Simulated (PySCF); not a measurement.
# C₄HFN−: runs on many settings, part 2 of 2

PySCF 2.14.0. Atoms count from 0.

### 4 Excited states and response: OPBE/6-311+G(2d,p) in tetrahydrofuran

The job: settings as JSON, then the geometry in Å.

```
{"job": {"kind": "uv", "xc": "OPBE", "basis": "6-311+G(2d,p)", "solvent": "tetrahydrofuran", "nstates": 12, "ntriplets": 0, "tda": false, "grid": 3}, "charge": -1, "multiplicity": 1}
C      1.937623     0.006349     0.132520
C      0.738991    -0.172789    -0.024810
C     -0.617229    -0.342833     0.091347
F     -1.091774    -1.663877     0.367336
C     -1.553676     0.624273    -0.101000
N     -2.339147     1.475152    -0.264488
H      2.928546     0.078629    -0.227982
```

With the program's defaults for keys left out, this is: TDDFT OPBE/6-311+G(2d,p), vertical, IEF-PCM tetrahydrofuran (non-equilibrium linear response), core orbitals frozen in the response.

The log of the run:

```text
coarse grid: 7112 points
cycle   1  E = -307.4716140330  dE =  7.172e-01  |g| = 6.745e-01  |ddm| = 6.457e+00
cycle   2  E = -307.2638001373  dE =  2.078e-01  |g| = 1.226e+00  |ddm| = 1.947e+01
cycle   3  E = -307.5421927817  dE = -2.784e-01  |g| = 3.653e-01  |ddm| = 1.339e+01
cycle   4  E = -307.5732750982  dE = -3.108e-02  |g| = 9.625e-02  |ddm| = 1.296e+00
cycle   5  E = -307.5749125337  dE = -1.637e-03  |g| = 4.443e-02  |ddm| = 4.398e-01
cycle   6  E = -307.5753077783  dE = -3.952e-04  |g| = 9.162e-03  |ddm| = 1.599e-01
cycle   7  E = -307.5753225157  dE = -1.474e-05  |g| = 5.509e-03  |ddm| = 4.208e-02
cycle   8  E = -307.5753306926  dE = -8.177e-06  |g| = 1.462e-03  |ddm| = 1.856e-02
final grid: 94448 points
cycle   9  E = -307.5633232783  dE = -2.093e-04  |g| = 1.332e-02  |ddm| = 5.656e-01
cycle  10  E = -307.5632592608  dE =  6.402e-05  |g| = 2.306e-02  |ddm| = 2.818e-01
cycle  11  E = -307.5633418541  dE = -8.259e-05  |g| = 4.072e-03  |ddm| = 1.989e-01
cycle  12  E = -307.5633448102  dE = -2.956e-06  |g| = 2.260e-03  |ddm| = 9.203e-03
cycle  13  E = -307.5633459439  dE = -1.134e-06  |g| = 4.313e-04  |ddm| = 8.975e-03
cycle  14  E = -307.5633459842  dE = -4.033e-08  |g| = 2.093e-04  |ddm| = 2.611e-03
cycle  15  E = -307.5633459950  dE = -1.075e-08  |g| = 4.210e-05  |ddm| = 5.153e-04
cycle  16  E = -307.5633459953  dE = -3.455e-10  |g| = 1.634e-05  |ddm| = 1.187e-04
converged SCF energy = -307.5633459953

Static polarisability (au): isotropic 92.920, principal 50.266 64.763 163.732

Singlet excitations
state   eV       nm        f      main configurations
  1   2.4799    500.0   0.00048   H->L 1.00
  2   3.6342    341.2   0.03339   H->L+1 0.80, H->L+2 0.19
  3   4.0788    304.0   0.01396   H->L+3 0.93
  4   4.3053    288.0   0.12109   H->L+4 0.45, H->L+2 0.37
  5   4.4044    281.5   0.14709   H->L+4 0.55, H->L+2 0.27
  6   4.6930    264.2   0.01592   H->L+5 0.98
  7   4.9584    250.0   0.00295   H->L+6 0.86, H->L+7 0.11
  8   5.1460    240.9   0.04146   H->L+7 0.80
  9   5.5922    221.7   0.10201   H->L+8 0.62, H-1->L 0.34
 10   5.6160    220.8   0.00249   H-2->L 0.81, H->L+9 0.19
 11   5.6727    218.6   0.00578   H->L+9 0.81, H-2->L 0.18
 12   5.9603    208.0   0.04526   H->L+10 0.79, H-1->L 0.08
```

It took 11 s on 1 thread of Arm Neoverse V1, shared host.

Key values: HOMO -3.22 eV, LUMO -0.86 eV; lowest singlet 2.48 eV.

### 5 Shielding tensors: B97-D/aug-cc-pVDZ

The job: settings as JSON, then the geometry in Å.

```
{"job": {"kind": "nmr", "xc": "B97-D", "basis": "aug-cc-pVDZ", "pop": false, "scf": {"conv": 0.01, "max_cycle": 97}}, "charge": -1, "multiplicity": 1}
C      1.937623     0.006349     0.132520
C      0.379401    -0.226530    -0.072009
C     -0.617229    -0.342833     0.091347
F     -1.091774    -1.663877     0.367336
C     -1.553676     0.624273    -0.101000
N     -2.339147     1.475152    -0.264488
H      2.928546     0.078629    -0.227982
```

Method: GIAO B97-D/aug-cc-pVDZ NMR shielding, non-relativistic, gas phase.

The log of the run:

```text
final grid: 72800 points
cycle   1  E = -306.8975545955  dE =  1.283e+00  |g| = 8.369e-01  |ddm| = 2.096e+01
cycle   2  E = -304.0407265867  dE =  2.857e+00  |g| = 2.795e+00  |ddm| = 9.272e+01
cycle   3  E = -306.9099880400  dE = -2.869e+00  |g| = 7.208e-01  |ddm| = 9.250e+01
cycle   4  E = -307.0494162535  dE = -1.394e-01  |g| = 3.639e-01  |ddm| = 2.529e+00
cycle   5  E = -307.0774894769  dE = -2.807e-02  |g| = 2.194e-01  |ddm| = 1.881e+00
cycle   6  E = -307.0852917743  dE = -7.802e-03  |g| = 9.266e-02  |ddm| = 5.337e-01
converged SCF energy = -307.0852917743

GIAO shielding tensors (ppm)
atom      isotropic    diamagn.    paramagn.     s11        s22        s33       span
  0 C     -298.840     244.580    -543.420  -1082.766    -59.278    245.524   1328.289
  1 C       92.168     279.420    -187.252    -22.787     97.455    201.838    224.625
  2 C       96.135     228.137    -132.003    -59.643    162.474    185.573    245.216
  3 F      399.937     476.307     -76.371    106.243    387.451    706.116    599.872
  4 C       54.484     265.449    -210.965    -35.009    -27.825    226.286    261.295
  5 N      -59.353     323.777    -383.130   -166.978    -99.300     88.219    255.198
  6 H       -7.692      42.302     -49.994    -74.855     24.232     27.548    102.403
```

Run time: 8.3 s. Hardware: 1 thread of Arm Neoverse V1, shared host.

A normal end doesn't make this result sound: one atom of the first bond was moved so that the bond is 1.3 times as long; the SCF threshold of 0.01 Eh is far too loose. Its HOMO lies at 0.49 eV, against -0.17 eV in step 2 (PBE0/pcSseg-1); above zero, the added electrons are held by the basis alone.

### 6 Excited states and response: OLYP/def2-SVPD

The job: settings as JSON, then the geometry in Å.

```
{"job": {"kind": "uv", "xc": "OLYP", "basis": "def2-SVPD", "nstates": 12, "ntriplets": 2, "tda": false, "scf": {"conv": 1e-08, "damp": 0.1}}, "charge": -1, "multiplicity": 1}
C      1.937623     0.006349     0.132520
C      0.738991    -0.172789    -0.024810
C     -0.617229    -0.342833     0.091347
F     -1.091774    -1.663877     0.367336
C     -1.553676     0.624273    -0.101000
N     -2.339147     1.475152    -0.264488
H      2.928546     0.078629    -0.227982
```

Method: TDDFT OLYP/def2-SVPD, vertical, gas phase, core orbitals frozen in the response.

The log of the run:

```text
damping 0.10 in the first 6 cycles
final grid: 72800 points
cycle   1  E = -307.1475488357  dE =  7.480e-01  |g| = 6.413e-01  |ddm| = 5.339e+00
cycle   2  E = -306.9935157149  dE =  1.540e-01  |g| = 1.070e+00  |ddm| = 7.642e+00
cycle   3  E = -306.2021403082  dE =  7.914e-01  |g| = 2.148e+00  |ddm| = 7.875e+00
cycle   4  E = -300.2636107315  dE =  5.939e+00  |g| = 4.155e+00  |ddm| = 7.002e+01
cycle   5  E = -276.1846533425  dE =  2.408e+01  |g| = 7.071e+00  |ddm| = 1.570e+02
cycle   6  E = -248.0452760047  dE =  2.814e+01  |g| = 1.310e+01  |ddm| = 2.225e+02
cycle   7  E = -240.7102502641  dE =  7.335e+00  |g| = 1.201e+01  |ddm| = 2.644e+02
cycle   8  E = -254.7557642933  dE = -1.405e+01  |g| = 8.829e+00  |ddm| = 2.849e+02
cycle   9  E = -268.4825228137  dE = -1.373e+01  |g| = 8.381e+00  |ddm| = 2.658e+02
cycle  10  E = -305.8201885397  dE = -3.734e+01  |g| = 2.226e+00  |ddm| = 2.855e+01
cycle  11  E = -302.0816459634  dE =  3.739e+00  |g| = 3.926e+00  |ddm| = 7.571e+01
cycle  12  E = -306.8565176755  dE = -4.775e+00  |g| = 1.316e+00  |ddm| = 7.652e+01
cycle  13  E = -307.0020173566  dE = -1.455e-01  |g| = 9.834e-01  |ddm| = 3.151e+00
cycle  14  E = -307.2326367219  dE = -2.306e-01  |g| = 2.787e-01  |ddm| = 1.632e+00
cycle  15  E = -307.2461856964  dE = -1.355e-02  |g| = 1.376e-01  |ddm| = 5.774e-01
cycle  16  E = -307.2505590313  dE = -4.373e-03  |g| = 3.419e-02  |ddm| = 2.925e-01
cycle  17  E = -307.2508228021  dE = -2.638e-04  |g| = 1.516e-02  |ddm| = 8.567e-02
cycle  18  E = -307.2508844948  dE = -6.169e-05  |g| = 2.140e-03  |ddm| = 4.438e-02
cycle  19  E = -307.2508847715  dE = -2.767e-07  |g| = 1.994e-03  |ddm| = 9.678e-03
cycle  20  E = -307.2508860837  dE = -1.312e-06  |g| = 5.385e-04  |ddm| = 6.872e-03
cycle  21  E = -307.2508861630  dE = -7.930e-08  |g| = 1.261e-04  |ddm| = 2.697e-03
cycle  22  E = -307.2508861672  dE = -4.121e-09  |g| = 1.591e-05  |ddm| = 4.082e-04
converged SCF energy = -307.2508861672

Static polarisability (au): isotropic 70.212, principal 41.952 53.851 114.832

Singlet excitations
state   eV       nm        f      main configurations
  1   2.4429    507.5   0.00023   H->L 1.00
  2   3.1559    392.9   0.01259   H->L+1 0.99
  3   3.7686    329.0   0.00710   H->L+2 0.66, H->L+3 0.34
  4   4.5198    274.3   0.03162   H->L+4 0.73, H->L+3 0.15
  5   4.6105    268.9   0.12506   H->L+3 0.36, H->L+4 0.25, H->L+2 0.16
  6   4.6860    264.6   0.00626   H->L+5 0.95
  7   5.1623    240.2   0.03645   H->L+6 0.87, H-1->L 0.09
  8   5.5901    221.8   0.00042   H-2->L 0.99
  9   5.8390    212.3   0.05485   H->L+7 0.74, H-1->L 0.18
 10   6.0024    206.6   0.11767   H-1->L+1 0.51, H->L+7 0.20, H-1->L 0.18
 11   6.2571    198.1   0.30227   H-1->L+1 0.41, H-1->L 0.23, H-1->L+2 0.09
 12   6.3616    194.9   0.01745   H-2->L+1 0.98

Triplet excitations (Tamm-Dancoff, eV): 2.1046 3.0660
```

Wall time 16 s (1 thread of Arm Neoverse V1, shared host).

Key values: HOMO 0.85 eV, LUMO 3.17 eV; lowest singlet 2.44 eV.

### 7 Run by run: electronic excitations

Excitations and ground-state properties, with basis size and wall time:

```tsv
run	lowest singlet (eV)	brightest (eV)	f	gap (eV)	α (Å³)	functions	time
PBE0/def2-SVPD	2.72	5.04	0.137	4.35	10.20	131	10 s
OPBE/6-311+G(2d,p) in tetrahydrofuran	2.48	4.40	0.147	2.36	13.77	168	11 s
OLYP/def2-SVPD	2.44	6.26	0.302	2.32	10.40	131	16 s
```

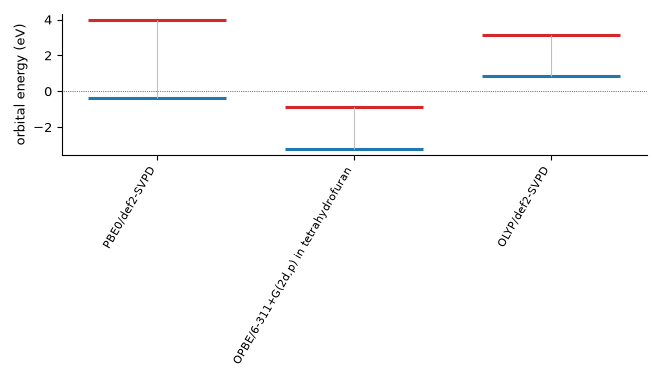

HOMO (blue) and LUMO (red) run by run.

### 8 What came out

The summary covers parts 1 to 2.

| quantity | value |
| --- | --- |
| ¹³C shifts against TMS (PBE0/pcSseg-1) | 137.5, 137.3, 133.8, 111.3 ppm |
| ¹H shifts against TMS (PBE0/pcSseg-1) | 7.67 ppm |
| ¹⁹F shifts against CFCl3 (PBE0/pcSseg-1) | -327.5 ppm |
| ¹⁵N shifts against NH3 (PBE0/pcSseg-1) | 385.2 ppm |
| lowest singlet (PBE0/def2-SVPD) | 2.72 eV (456 nm), f = 0.000 |
| brightest single state of those computed | state 5, 5.04 eV, f = 0.137 |
| lowest triplet | 2.30 eV |
| range of the lowest singlet | 2.44 to 2.72 eV |
| property runs in this session | 5, of which 0 failed and 1 gave unsound results |

In words: Single values in the summary come from the first sound run of each kind (PBE0/pcSseg-1; PBE0/def2-SVPD), which need not be the best level. At PBE0/pcSseg-1: The largest span, 508 ppm, is at F3, where the paramagnetic term is 25 ppm. The lowest singlet, at 2.72 eV, is HOMO→LUMO 0.98 and is dark; of the 6 states computed, the strongest absorption comes from states 4 to 5 together at 5.04 eV. The lowest triplet lies 0.42 eV below the lowest singlet (triplets in Tamm-Dancoff, singlets in full TDDFT). The lowest singlet lies above −ε(HOMO); no detachment energy was computed, so the anion's states may not be bound. The lowest singlet runs from 2.44 eV (OLYP/def2-SVPD) to 2.72 eV (PBE0/def2-SVPD), while the orbital gap spans 2.32 to 4.35 eV. The lowest state need not be the same one in every run. The runs solved for a few states only, so the brightest column depends on that window. At OLYP/def2-SVPD the HOMO lies above zero (+0.85 eV), as often for anions in the gas phase: self-interaction error lifts it, or the electron is held by the finite basis alone; counter-ions and solvent are missing.
